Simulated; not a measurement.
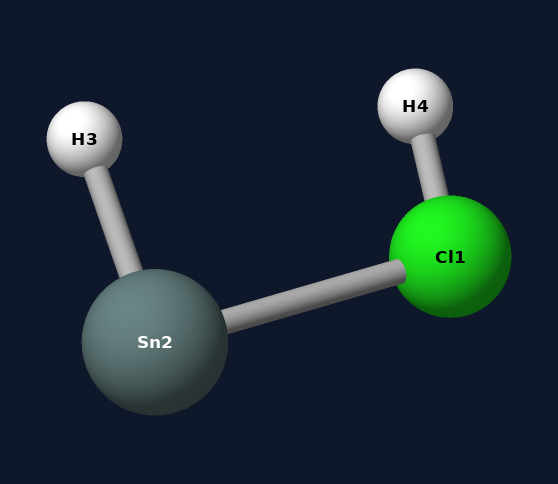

The atoms are numbered. State: charge +1, singlet. Computed geometry: PBE-D4/def2-SVP optimisation. No frequency run is at hand to confirm it as a minimum.

Estimate the angles Sn2–Cl1–H4, Cl1–Sn2–H3.

```tsv
angle	degrees
Sn2–Cl1–H4	102.3
Cl1–Sn2–H3	84.1
```

Cost: the calculation behind this (4 atoms in its input) needed 10 s on 2 threads of Intel Xeon Platinum 8259CL. The host was shared, so the time is rough. The program was a development build.
